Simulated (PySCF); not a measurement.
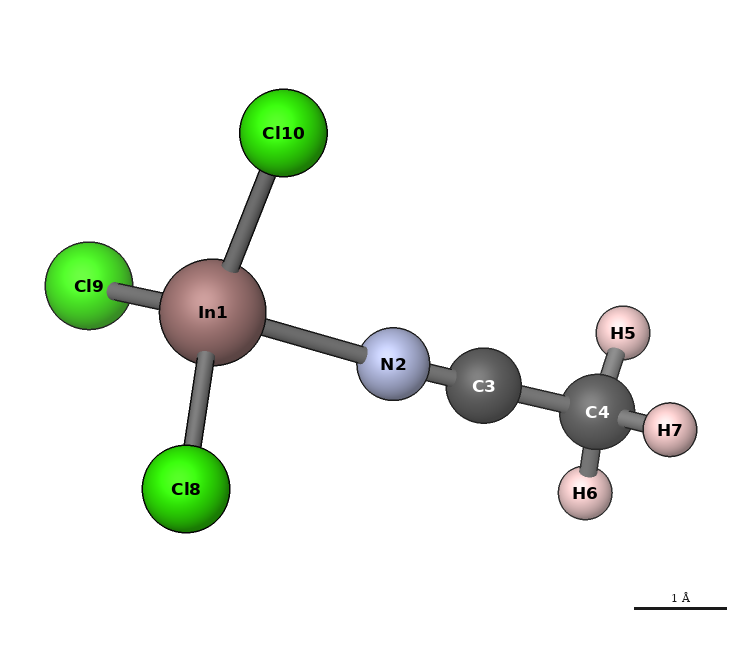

Orthographic view with a scale bar. The computed structure is the end point of a PBE0-D3(BJ)/def2-SVP optimisation. No frequency run is at hand to confirm it as a minimum.

Write Cartesian coordinates in Å in the frame of the picture: x to the right, y up, z towards the viewer, origin at the mean of the atomic positions.

```xyz
10
C2H3Cl3InN
In  -2.18   0.56   1.21
N   -0.21   0.00   0.13
C    0.78  -0.24  -0.42
C    2.02  -0.53  -1.11
H    2.30   0.34  -1.73
H    1.89  -1.41  -1.75
H    2.81  -0.72  -0.38
Cl  -2.47  -1.37   2.51
Cl  -3.53   0.85  -0.68
Cl  -1.41   2.52   2.23
```

The PBE0-D3(BJ)/def2-SVP geometry optimisation behind this (10 atoms in its input) took 2.3 min of wall time on one thread of Arm Neoverse V1, with a peak memory of 0.53 GiB. The host was shared, so the time is rough.
